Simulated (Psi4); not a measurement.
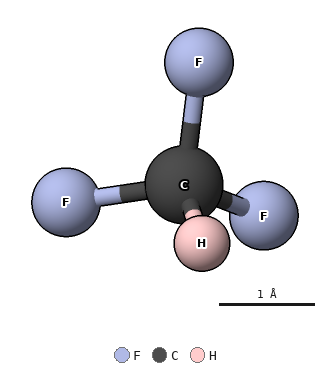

Figure 1. The structure (ball-and-stick view, seen at a tilt). Bond lengths as drawn: C–F 1.33 Å and C–H 1.10 Å.

# Excited-state calculation of CHF$_{3}$

System: CHF$_{3}$, SMILES FC(F)F.
Method: TDA (BP86)/aug-pcseg-0, RKS (Psi4 1.11).

The geometry comes from this level: GFN2-xTB.

Input file (run.py)
```python
import psi4

psi4.set_memory(1600000000)
psi4.set_num_threads(1)
psi4.set_output_file('output.dat', False)

m = psi4.geometry("""
0 1
F     -1.26171344    -0.62812607     2.03156897
C      0.03581031     0.10319794     0.01285014
F      1.96988831    -1.46440547    -0.29748069
F     -1.45748907    -0.07326468    -1.99628778
H      0.71350389     2.06261717     0.24934936
units bohr
no_reorient
no_com
""")

psi4.set_options(dict(basis='aug-pcseg-0', reference='rks', save_jk=True, puream=False))

from psi4.driver.procrouting.response.scf_response import tdscf_excitations
result, w = psi4.energy('bp86', molecule=m, return_wfn=True)
states = tdscf_excitations(w, states=10, tda=True)
for k, s in enumerate(states, 1):
    print(f"root {k}: {s['EXCITATION ENERGY'] * 27.211386:.4f} eV  f = {s['OSCILLATOR STRENGTH (LEN)']:.4f}  {s['SYMMETRY']}")
print(f'bp86 energy: {result:.10f} Eh')
```

Hardware: 1 thread of AMD EPYC (Zen 5), 24 GiB of memory available, shared host.

Launched with:
```bash
python run.py
```

Output
```
Psi4 1.11 release

   => Loading Basis Set <=

    Name: AUG-PCSEG-0
    Role: ORBITAL
    Keyword: BASIS

         ---------------------------------------------------------
                                   SCF
                              RKS Reference
                        1 Threads,   1525 MiB Core
         ---------------------------------------------------------

  ==> Geometry <==

    Molecular point group: c1
    Full point group: C1

    Geometry (in Bohr), charge = 0, multiplicity = 1:

       Center              X                  Y                   Z               Mass
    ------------   -----------------  -----------------  -----------------  -----------------
         F           -1.261713440000    -0.628126070000     2.031568970000    18.998403162730
         C            0.035810310000     0.103197940000     0.012850140000    12.000000000000
         F            1.969888310000    -1.464405470000    -0.297480690000    18.998403162730
         F           -1.457489070000    -0.073264680000    -1.996287780000    18.998403162730
         H            0.713503890000     2.062617170000     0.249349360000     1.007825032230

  Running in c1 symmetry.

  Rotational constants: A =      0.30702  B =      0.30698  C =      0.19125 [cm^-1]
  Rotational constants: A =   9204.31095  B =   9202.88523  C =   5733.48371 [MHz]
  Nuclear repulsion =  134.276545968703232

  Charge       = 0
  Multiplicity = 1
  Electrons    = 34
  Nalpha       = 17
  Nbeta        = 17

  ==> Algorithm <==

  SCF Algorithm Type is DF.
  DIIS enabled.
  MOM disabled.
  Fractional occupation disabled.
  Guess Type is SAD.
  Energy threshold   = 1.00e-06
  Density threshold  = 1.00e-06
  Integral threshold = 1.00e-12

  ==> Primary Basis <==

  Basis Set: AUG-PCSEG-0
    Blend: AUG-PCSEG-0
    Number of shells: 31
    Number of basis functions: 55
    Number of Cartesian functions: 55
    Spherical Harmonics?: false
    Max angular momentum: 1

  ==> DFT Potential <==

   => LibXC <=

    Version 7.1.2

   => Composite Functional: BP86 <=

    BP86 GGA Exchange-Correlation Functional

    Deriv               =              1
    GGA                 =           TRUE
    Meta                =          FALSE

    Exchange Hybrid     =          FALSE
    MP2 Hybrid          =          FALSE

   => Exchange Functionals <=

    1.0000     XC_GGA_X_B88

   => Correlation Functionals <=

    1.0000     XC_GGA_C_P86

   => LibXC Density Thresholds  <==

    XC_GGA_C_P86:  1.00E-15
    XC_GGA_X_B88:  1.00E-15

   => Molecular Quadrature <=

    Radial Scheme          =       TREUTLER
    Pruning Scheme         =           NONE
    Nuclear Scheme         =       TREUTLER

    Blocking Scheme        =         OCTREE
    BS radius alpha        =              1
    Pruning alpha          =              1
    Radial Points          =             75
    Spherical Points       =            302
    Total Points           =         110108
    Total Blocks           =            876
    Max Points             =            255
    Max Functions          =             54
    Weights Tolerance      =       1.00E-15

   => Loading Basis Set <=

    Name: (AUG-PCSEG-0 AUX)
    Role: JKFIT
    Keyword: DF_BASIS_SCF

  ==> Integral Setup <==

  DFHelper Memory: AOs need 0.011 GiB; user supplied 0.966 GiB.
  SCF_SUBTYPE=INCORE selected. In-core MEM_DF algorithm will be used.
  Using in-core AOs.

  ==> MemDFJK: Density-Fitted J/K Matrices <==

    J tasked:                   Yes
    K tasked:                    No
    wK tasked:                   No
    Memory [MiB]:               989
    Algorithm:                 Core
    Schwarz Cutoff:           1E-12
    Mask sparsity (%):       0.9917
    Fitting Condition:        1E-10

   => Auxiliary Basis Set <=

  Basis Set: (AUG-PCSEG-0 AUX)
    Blend: DEF2-UNIVERSAL-JKFIT
    Number of shells: 106
    Number of basis functions: 388
    Number of Cartesian functions: 388
    Spherical Harmonics?: false
    Max angular momentum: 4

  Cached 100.0% of DFT collocation blocks in 0.152 [GiB].

  Minimum eigenvalue in the overlap matrix is 1.8744511710E-03.
  Reciprocal condition number of the overlap matrix is 2.6047874847E-04.
    Using symmetric orthogonalization.

  ==> Pre-Iterations <==

  SCF Guess: Superposition of Atomic Densities via on-the-fly atomic UHF (no occupation information).

   -------------------------
    Irrep   Nso     Nmo
   -------------------------
     A         55      55
   -------------------------
    Total      55      55
   -------------------------

  ==> Iterations <==

                           Total Energy        Delta E     RMS |[F,P]|

   @DF-RKS iter SAD:  -337.28542029683803   -3.37285e+02   0.00000e+00
   @DF-RKS iter   1:  -337.23056589404592    5.48544e-02   9.49943e-03 DIIS/ADIIS
   @DF-RKS iter   2:  -337.13067210443529    9.98938e-02   1.44423e-02 DIIS/ADIIS
   @DF-RKS iter   3:  -337.30707843871818   -1.76406e-01   1.25770e-03 DIIS/ADIIS
   @DF-RKS iter   4:  -337.30913057680567   -2.05214e-03   3.28806e-04 DIIS/ADIIS
   @DF-RKS iter   5:  -337.30929771961138   -1.67143e-04   2.28433e-05 DIIS
   @DF-RKS iter   6:  -337.30929859334663   -8.73735e-07   3.02764e-06 DIIS
   @DF-RKS iter   7:  -337.30929858139808    1.19485e-08   3.37518e-06 DIIS
   @DF-RKS iter   8:  -337.30929860454091   -2.31428e-08   2.76734e-07 DIIS
  Energy and wave function converged.

  ==> Post-Iterations <==

   Electrons on quadrature grid:
      Ntotal   =   33.9999995589 ; deviation = -4.411e-07

    Orbital Energies [Eh]
    ---------------------

    Doubly Occupied:

       1A    -24.375112     2A    -24.375020     3A    -24.374893
       4A    -10.185996     5A     -1.278346     6A     -1.179797
       7A     -1.179605     8A     -0.675337     9A     -0.587180
      10A     -0.568329    11A     -0.568281    12A     -0.440883
      13A     -0.440865    14A     -0.407438    15A     -0.407356
      16A     -0.384633    17A     -0.372778

    Virtual:

      18A     -0.012327    19A      0.032382    20A      0.032440
      21A      0.040588    22A      0.096797    23A      0.114060
      24A      0.114220    25A      0.135998    26A      0.170469
      27A      0.242322    28A      0.242346    29A      0.261949
      30A      0.261958    31A      0.274506    32A      0.335670
      33A      0.335685    34A      0.348127    35A      0.353717
      36A      0.370428    37A      0.398378    38A      0.398412
      39A      0.742093    40A      0.813776    41A      0.813805
      42A      0.903204    43A      0.941879    44A      1.758722
      45A      1.758737    46A      1.852952    47A      1.853008
      48A      1.855216    49A      2.006865    50A      2.035133
      51A      2.035166    52A      2.117458    53A      2.172417
      54A      2.172488    55A      2.426833

    Final Occupation by Irrep:
              A
    DOCC [    17 ]
    NA   [    17 ]
    NB   [    17 ]

  @DF-RKS Final Energy:  -337.30929860454091

   => Energetics <=

    Nuclear Repulsion Energy =            134.2765459687032319
    One-Electron Energy =                -733.1301394749211795
    Two-Electron Energy =                 298.5086599644627086
    DFT Exchange-Correlation Energy =     -36.9643650627856317
    Empirical Dispersion Energy =           0.0000000000000000
    VV10 Nonlocal Energy =                  0.0000000000000000
    Total Energy =                       -337.3092986045409134

Computation Completed

Properties will be evaluated at   0.000000,   0.000000,   0.000000 [a0]

Properties computed using the SCF density matrix

 Multipole Moments:

 ------------------------------------------------------------------------------------
     Multipole            Electronic (a.u.)      Nuclear  (a.u.)        Total (a.u.)
 ------------------------------------------------------------------------------------

 L = 1.  Multiply by 2.5417464519 to convert [e a0] to [Debye]
 Dipole X            :          6.0647582           -5.8154620            0.2492962
 Dipole Y            :         17.5298995          -16.8103612            0.7195384
 Dipole Z            :          2.1212753           -2.0333453            0.0879300
 Magnitude           :                                                    0.7665610

 ------------------------------------------------------------------------------------

	total time  =          1 seconds =       0.02 minutes

******************************************************************************************
**********                               WARNING                                **********
**********       The names of excited state variables changed between 1.5       **********
**********     and 1.6. For a quick solution, remove the symmetry specifier     **********
**********   from the variable name. For full details, see 'Notes on Psivars'   **********
**********                        in the documentation.                         **********
******************************************************************************************

         ---------------------------------------------------------
                         TDSCF excitation energies
         ---------------------------------------------------------

  ==> Options <==

     Residual threshold  : 1.0000e-04
     Initial guess       : denominators
     Reference           : RHF
     Solver type         : TDA (Davidson)

  ==> Requested Excitations <==

      10 singlet states with A symmetry

  ==> Seeking the lowest 10 singlet states with A symmetry

                         Generalized Davidson Solver

  ==> Options <==

    Max number of iterations        = 60
    Eigenvector tolerance           = 1.0000e-04
    Max number of expansion vectors = 2000

  => Iterations <=
                           Max[D[value]]     Max[|R|]   # vectors
  DavidsonSolver iter   1:   4.27880e-01  5.31797e-02     40
  DavidsonSolver iter   2:   2.85895e-03  9.76806e-03     50
  DavidsonSolver iter   3:   1.08249e-04  1.20454e-03     60
  DavidsonSolver iter   4:   1.59220e-06  6.85328e-05     66      Converged

******************************************************************************************
**********                               WARNING                                **********
**********  Length-gauge rotatory strengths are **NOT** gauge-origin invariant  **********
******************************************************************************************

                                    Excitation Energy         Total Energy        Oscillator Strength             Rotatory Strength
     #   Sym: GS->ES (Trans)        au              eV              au          au (length)    au (velocity)    au (length)    au (velocity)
    ---- -------------------- --------------- --------------- --------------- --------------- --------------- --------------- ---------------
     1        A->A (1 A)       0.36310         9.88056        -336.94619       0.0451          0.0237         -0.0000         -0.0000
     2        A->A (1 A)       0.37236         10.13230       -336.93694       0.0000          0.0000          0.0000          0.0000
     3        A->A (1 A)       0.39498         10.74805       -336.91431       0.0213          0.0120         -0.0000         -0.0000
     4        A->A (1 A)       0.39507         10.75032       -336.91423       0.0213          0.0120         -0.0000          0.0000
     5        A->A (1 A)       0.41146         11.19628       -336.89784       0.0306          0.0137         -0.0000          0.0000
     6        A->A (1 A)       0.41148         11.19691       -336.89782       0.0305          0.0136         -0.0000         -0.0000
     7        A->A (1 A)       0.41552         11.30689       -336.89378       0.1158          0.0821          0.0000          0.0000
     8        A->A (1 A)       0.42580         11.58661       -336.88350       0.0219          0.0124         -0.0000         -0.0000
     9        A->A (1 A)       0.42585         11.58797       -336.88345       0.0218          0.0124          0.0000          0.0000
     10       A->A (1 A)       0.42714         11.62309       -336.88216       0.0000          0.0000         -0.0000         -0.0000

Contributing excitations
Only contributions with abs(coeff) > 1.00e-01 will be printed:

Excited State    1 (1 A):   0.36310 au   125.48 nm f = 0.0451
  Sums of squares: Xssq =  1.000000e+00
     17a  ->  18a    -0.995054 (99.013%)

Excited State    2 (1 A):   0.37236 au   122.37 nm f = 0.0000
  Sums of squares: Xssq =  1.000000e+00
     16a  ->  18a     0.999925 (99.985%)

Excited State    3 (1 A):   0.39498 au   115.36 nm f = 0.0213
  Sums of squares: Xssq =  1.000000e+00
     15a  ->  18a    -0.995558 (99.114%)

Excited State    4 (1 A):   0.39507 au   115.33 nm f = 0.0213
  Sums of squares: Xssq =  1.000000e+00
     14a  ->  18a    -0.995551 (99.112%)

Excited State    5 (1 A):   0.41146 au   110.74 nm f = 0.0306
  Sums of squares: Xssq =  1.000000e+00
     16a  ->  20a     0.282268 ( 7.968%)
     17a  ->  19a    -0.944605 (89.228%)
     17a  ->  23a     0.110762 ( 1.227%)

Excited State    6 (1 A):   0.41148 au   110.73 nm f = 0.0305
  Sums of squares: Xssq =  1.000000e+00
     16a  ->  19a    -0.282908 ( 8.004%)
     17a  ->  20a    -0.944499 (89.208%)
     17a  ->  24a     0.110331 ( 1.217%)

Excited State    7 (1 A):   0.41552 au   109.65 nm f = 0.1158
  Sums of squares: Xssq =  1.000000e+00
     17a  ->  21a    -0.996005 (99.203%)

Excited State    8 (1 A):   0.42580 au   107.01 nm f = 0.0219
  Sums of squares: Xssq =  1.000000e+00
     13a  ->  18a    -0.277365 ( 7.693%)
     14a  ->  21a    -0.172716 ( 2.983%)
     16a  ->  19a    -0.888993 (79.031%)
     17a  ->  20a     0.228137 ( 5.205%)

Excited State    9 (1 A):   0.42585 au   106.99 nm f = 0.0218
  Sums of squares: Xssq =  1.000000e+00
     12a  ->  18a    -0.279165 ( 7.793%)
     15a  ->  21a     0.173408 ( 3.007%)
     16a  ->  20a     0.888438 (78.932%)
     17a  ->  19a     0.227182 ( 5.161%)

Excited State   10 (1 A):   0.42714 au   106.67 nm f = 0.0000
  Sums of squares: Xssq =  1.000000e+00
     16a  ->  21a     0.992798 (98.565%)

******************************************************************************************
**********                               WARNING                                **********
**********       The names of excited state variables changed between 1.5       **********
**********     and 1.6. For a quick solution, remove the symmetry specifier     **********
**********   from the variable name. For full details, see 'Notes on Psivars'   **********
**********                        in the documentation.                         **********
******************************************************************************************
```

Standard output
```
root 1: 9.8806 eV  f = 0.0451  A
root 2: 10.1323 eV  f = 0.0000  A
root 3: 10.7481 eV  f = 0.0213  A
root 4: 10.7503 eV  f = 0.0213  A
root 5: 11.1963 eV  f = 0.0306  A
root 6: 11.1969 eV  f = 0.0305  A
root 7: 11.3069 eV  f = 0.1158  A
root 8: 11.5866 eV  f = 0.0219  A
root 9: 11.5880 eV  f = 0.0218  A
root 10: 11.6231 eV  f = 0.0000  A
bp86 energy: -337.3092986045 Eh
```

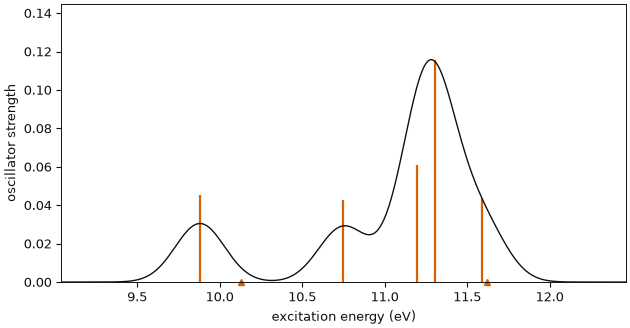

Figure 2. Computed excitations as sticks (degenerate states added up, dark ones marked on the axis), with a Gaussian envelope of 0.35 eV full width at half maximum, scaled to the tallest. Of the 10 states the lowest lies at 9.88 eV (f = 0.045); the strongest line is at 11.31 eV, or 110 nm (f = 0.116).

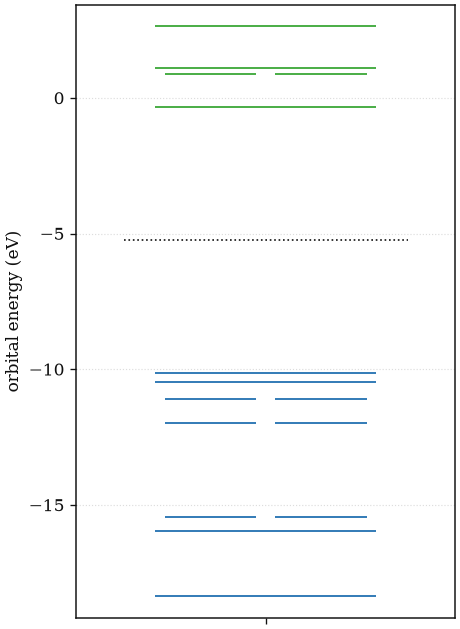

Figure 3. Orbital energies near the frontier; the dotted line parts filled from empty levels, and levels within 0.02 eV of each other stand side by side. Highest filled −10.14 eV, lowest empty −0.34 eV, 9.80 eV apart.

Summary

```json
{"quantity": "outcome", "value": "converged"}
{"quantity": "total energy", "value": "−337.309299 hartree"}
{"quantity": "basis functions", "value": "55"}
{"quantity": "HOMO", "value": "−10.14 eV"}
{"quantity": "LUMO", "value": "−0.34 eV"}
{"quantity": "dipole moment", "value": "1.95 D"}
{"quantity": "lowest excitation", "value": "9.88 eV"}
{"quantity": "wall time", "value": "6.9 s"}
{"quantity": "peak memory", "value": "0.38 GiB"}
```

Remarks

Settings chosen away from the usual ones: puream set to false.
